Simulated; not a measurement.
# Photoemission of amorphous Ga2O3

Wanted: XPS lines and valence band of amorphous Ga2O3, from a random start taken through short hot and cool dynamics.

Program: an electronic-structure code. Level of theory: DFT, LDA, plane-wave PAW, scalar-relativistic; PAW set soft_1. Results are calculated unless marked as measured.

## 1. Set-up

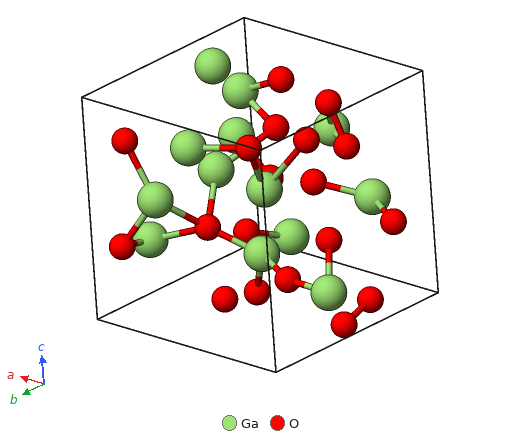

The cell as given, from a free direction (gallium green, oxygen red). Bonds to atoms that aren't drawn are left out. Some periodic images of atoms are drawn too.

The cell holds 30 atoms: 12 Ga and 18 O. Cell: a = 7.063 Å, b = 7.063 Å, c = 7.063 Å, α = 90.0°, β = 90.0°, γ = 90.0°. How the cell was made: glass; density 5.3 g/cm³; hottest run set to 3000 K; random start, relaxed, three short dynamics runs, relaxed.

## 2. Relaxing the atoms

Random starting positions are first pushed apart, with loose settings.

input.yaml

```yaml
crystal:
  lattice:
    - [7.0631964472, 0.0, 0.0]
    - [0.0, 7.0631964472, 0.0]
    - [0.0, 0.0, 7.0631964472]
  atoms:
    - { symbol: Ga, position: [0.8050029237, 0.8079407897, 0.515325561] }
    - { symbol: Ga, position: [0.2858013801, 0.0539307024, 0.3833688808] }
    - { symbol: Ga, position: [0.9991761151, 0.6523691116, 0.2345102017] }
    - { symbol: Ga, position: [0.4349475522, 0.9741861933, 0.8976776081] }
    - { symbol: Ga, position: [0.8442310376, 0.3924046643, 0.4930230187] }
    - { symbol: Ga, position: [0.2355164573, 0.3197846543, 0.7998795261] }
    - { symbol: Ga, position: [0.5070681389, 0.5063850014, 0.2361941284] }
    - { symbol: Ga, position: [0.8449268015, 0.3678807389, 0.9510229812] }
    - { symbol: Ga, position: [0.2401353283, 0.74142167, 0.6743897149] }
    - { symbol: Ga, position: [0.801113833, 0.0190834612, 0.0678240445] }
    - { symbol: Ga, position: [0.5651734176, 0.5474640185, 0.7698555972] }
    - { symbol: Ga, position: [0.9729965958, 0.0806243457, 0.7063084554] }
    - { symbol: O, position: [0.718823339, 0.5971065132, 0.3369570859] }
    - { symbol: O, position: [0.0380170264, 0.1975728787, 0.3812242016] }
    - { symbol: O, position: [0.3633280378, 0.8951161575, 0.2053507223] }
    - { symbol: O, position: [0.0338551848, 0.6857001892, 0.9256126941] }
    - { symbol: O, position: [0.1295721015, 0.2721545654, 0.0353593394] }
    - { symbol: O, position: [0.1405524995, 0.4826688337, 0.3760793568] }
    - { symbol: O, position: [0.0340754988, 0.4487932632, 0.8125881683] }
    - { symbol: O, position: [0.1715811625, 0.8899760913, 0.9294988235] }
    - { symbol: O, position: [0.0986007832, 0.4716575563, 0.001607436] }
    - { symbol: O, position: [0.8306040747, 0.2517067669, 0.1665368184] }
    - { symbol: O, position: [0.9511316272, 0.8723567355, 0.2930066681] }
    - { symbol: O, position: [0.2473282811, 0.6332896657, 0.2272322644] }
    - { symbol: O, position: [0.4460242499, 0.4879070641, 0.5853394176] }
    - { symbol: O, position: [0.7363974962, 0.0805850361, 0.8129564403] }
    - { symbol: O, position: [0.7602094084, 0.1059483412, 0.6002895717] }
    - { symbol: O, position: [0.6204514296, 0.4324411539, 0.0102048563] }
    - { symbol: O, position: [0.9293688582, 0.8351667351, 0.7613743547] }
    - { symbol: O, position: [0.4877228547, 0.1880865051, 0.4494849805] }
kpoints:
  mp_grid: { grid: [1, 1, 1] }
scf:
  occupations: { method: fermi_dirac, width: 0.1 }
  n_extra_bands: 21
hamiltonian:
  xc: lda
  pseudopotentials: { kind: paw, paw: { folder: soft_1 }, xc_functional: pbe }
output:
  forces: true
basis:
  ecutwfc: 320
relax:
  f_tol: 0.2
  max_steps: 25
```

Launch:

```bash
$ dft run input.yaml --threads 8 --pin off --max-ram 23552MiB --backend cpu --events-out ev --progress --plain --runs-dir out
```

Numbers of over 12 decimals in the logs are rounded to 6 here.

The log of the run:

```text
Warning: basis.ecutwfc = 320 eV is below the records' recommended 420 eV, and the density's cutoff is lower with it unless basis.ecutrho_ratio is high enough to keep the records' density cutoff: compare with a run at a higher cutoff
scf.n_extra_bands = 21 over 132 filled bands (N_el = 264.0): the run solves 153 bands
Engine: dft, aarch64-unknown-linux-gnu
Pseudopotentials: kind: paw
Pseudopotential: Ga, paw, valence charge 13, recommended cutoff 420 eV (normal), soft_1/Ga.paw
Pseudopotential: O, paw, valence charge 6, recommended cutoff 420 eV (normal), soft_1/O.paw
Functional definition: SPW92
  exchange = slater_x
  correlation = pw_c
Crystal: 30 atoms, lattice volume = 352.374 Å³
Basis set: ecut = 320 eV, 4625 PW (Γ)
Bands: 153, of which v1, the nominal top of the filled ones, is band 132 counted from 1 (131 counted from 0)
Symmetry: 1 space group operations
Space group: P1 (ITA 1), of the structure as read, at distance tolerance 7.1e-5 Å
k-points: 1
Non-local potential: Ga, projectors of the file, l = 0: 2, l = 1: 2, l = 2: 3, l = 3: 1
Non-local potential: O, projectors of the file, l = 0: 2, l = 1: 2, l = 2: 1
PAW form: soft (Blöchl's): semilocal exchange-correlation on the pseudo side does not see the compensation charge
PAW frozen core: Ga, regenerated for the run's functional, and the local potential with it (the file was generated under x = pbe(κ = 0.804, μ = 0.219515), c = pbe(β = 0.066725))
PAW frozen core: O, regenerated for the run's functional, and the local potential with it (the file was generated under x = pbe(κ = 0.804, μ = 0.219515), c = pbe(β = 0.066725))
PAW one-centre angular grid: Ga, 590 points (default); XC on 64 Gauss nodes
PAW one-centre angular grid: O, 110 points (default); XC on 64 Gauss nodes
Initial density: superposition of atomic densities (chi_scale 0.1, normalization cell, long waves kept (reshape's long-wave potential 0.97 eV rms))
Initial wavefunctions: pseudopotential atomic-orbital guess
Functional: x = slater, c = lda
SCF iter   1: F=—  HF=-54464.709677 eV  |F-HF|=—  |Δ(HF+E_count)|=         —  Δρ=1.86e-1  dr2=2.72e2  ethr=3.10e-3  ⟨swp⟩=6.0  Hψ=531  notcnv=0
preconditioner: auto → LDOS  [metal: Δε(μ)=0.145 eV  Ē_g=15.791 eV  σ=0.100 eV  W_gap=0.35  n_scr=92 (ndim 8)  ℏωp=32.1 eV  f_vac=0.017  D(μ)=10.55/eV (n_scr^D=80)  β→1.0]
SCF iter   2: F=—  HF=-54454.798722 eV  |F-HF|=—  |Δ(HF+E_count)|=    9.91e0  Δρ=2.08e-1  dr2=2.06e2  ethr=3.10e-3  ⟨swp⟩=4.0  Hψ=611  notcnv=0  defer=6
SCF iter   3: F=—  HF=-54429.073503 eV  |F-HF|=—  |Δ(HF+E_count)|=    2.57e1  Δρ=5.79e-2  dr2=1.22e1  ethr=3.10e-3  ⟨swp⟩=5.0  Hψ=307  notcnv=0  defer=6
SCF iter   4: F=—  HF=-54427.666313 eV  |F-HF|=—  |Δ(HF+E_count)|=    1.41e0  Δρ=2.79e-2  dr2=2.98e0  ethr=3.10e-3  ⟨swp⟩=4.0  Hψ=246  notcnv=0  defer=6
[...]
relax step   5: F+E_penalty+E_count = -54454.76459314 eV  Δ(F+E_penalty+E_count) = -3.702e0 eV  max|allowed force component| = 2.408e0 eV/Å  Δτ_max = 0.1921 Å  (10 SCF iters, dr2 threshold 1.00e-4 eV, accepted)
relax step  10: F+E_penalty+E_count = -54469.84888271 eV  Δ(F+E_penalty+E_count) = -1.456e0 eV  max|allowed force component| = 1.831e0 eV/Å  Δτ_max = 0.1937 Å  (8 SCF iters, dr2 threshold 1.00e-4 eV, accepted)
relax step  15: F+E_penalty+E_count = -54474.34704748 eV  Δ(F+E_penalty+E_count) = -6.368e-1 eV  max|allowed force component| = 1.235e0 eV/Å  Δτ_max = 0.2000 Å  (7 SCF iters, dr2 threshold 1.00e-4 eV, accepted)
relax step  20: F+E_penalty+E_count = -54476.20973552 eV  Δ(F+E_penalty+E_count) = -4.115e-1 eV  max|allowed force component| = 1.242e0 eV/Å  Δτ_max = 0.2000 Å  (8 SCF iters, dr2 threshold 1.00e-4 eV, accepted)
relax step  25: F+E_penalty+E_count = -54477.33603653 eV  Δ(F+E_penalty+E_count) = -1.588e-1 eV  max|allowed force component| = 3.411e-1 eV/Å  Δτ_max = 0.2000 Å  (10 SCF iters, accepted)
Step failed. What follows is not a result of the run: it is the report of the last solve that finished, which converged after 10 SCF iterations.
Free energy (F): -54477.336037 eV
Harris-Foulkes:  -54477.336037 eV  (|F-HF|=2.73e-8)
Internal energy: -54477.336024 eV  (E = F + TS)
E sigma→0 (E₀):  -54477.336030 eV
Entropy (-TS):   -0.000013 eV (-0.000 meV/atom)
Fermi energy:    8.839911 eV
--- Per-component energies (eV) ---
  E_band       = -835.404659
  E_kinetic    = 4412.854897
  E_local      = -24960.587586  (includes V_loc(G=0)·N_el)
  E_nonlocal   = -78.049013
  E_hartree    = 13987.272969
  E_xc         = -2021.665407
  E_vxc        = -2306.104785  (∫ρ·V_xc dr)
  E_paw        = -25804.562957  (= ΣΔE_a)
  E_vpaw       = -5878.132281  (= ΣTr[D̂ρ^β])
  E_aug_tail   = 0.067315  (compensation charges beyond the density's cutoff)
  E_ewald      = -20035.152604
  E_core_change = 22.486363  (= ΣΔE_core)
  E_smearing   = -0.000013  (= −TS)
  E_closure    = -0.000000  (closes the sum)
  Σ components = -54477.336037   (vs F -54477.336037, Δ=0.00e0)
--- Forces (eV/Å), atoms counted from 1 ---
  atom   1  Ga    -0.34113546     0.04225982     0.18240897
  atom   2  Ga     0.11759067    -0.02035266    -0.13869806
  atom   3  Ga     0.13765523     0.09461931    -0.00516201
  atom   4  Ga    -0.08358376     0.12249768     0.01432082
  atom   5  Ga    -0.23574862     0.06549879     0.01066732
  atom   6  Ga    -0.13328786     0.17389088     0.10955400
  atom   7  Ga    -0.06999357     0.00911071     0.05334233
  atom   8  Ga     0.06483563     0.02886132    -0.03401386
[...]
atom  27  O     -0.01371834     0.00796150     0.09009329
  atom  28  O     -0.06849176     0.05056801     0.10223110
  atom  29  O      0.15428949    -0.03485013    -0.13312458
  atom  30  O      0.21777066    -0.05007140     0.01917425
  max |Σ_I F_I| component: 7.24e-5 eV/Å
End of that report.
Error: geometry relaxation did not converge after 25 steps: max|allowed force component| = 3.41e-1 eV/Å (threshold 2.0e-1). Raise `relax.max_steps` over both its present limit and 25, loosen `relax.f_tol`, or start from a geometry closer to equilibrium. Where this run's directory can be resumed (`checkpoint.write`), a resume goes on for up to `relax.max_steps` more
```

It took 21 s on 8 threads of Arm Neoverse V1, shared host; peak memory 0.45 GiB.

The run stopped without converging, so none of its numbers is a property of the system.

The program's message: “Error: geometry relaxation did not converge after 25 steps: max|allowed force component| = 3.41e-1 eV/Å (threshold 2.0e-1). Raise `relax.max_steps` over both its present limit and 25, loosen `relax.f_ …”

(Continued in part 2 of 7.)

[Logs are printed without paths, hosts, clocks, repeated set-up lines and the standing remarks that a program may print on its own settings, such as how far it seeks lower states.]

[Hosts, paths, dates, database ids (printed as entryN), source tags and the programs' standing remarks are cut or masked in the printed files.]

[Maps of the electrostatic potential energy from the program leave out the sawtooth potential of an applied field or a dipole correction, so their vacuum need not be flat; work functions include it.]
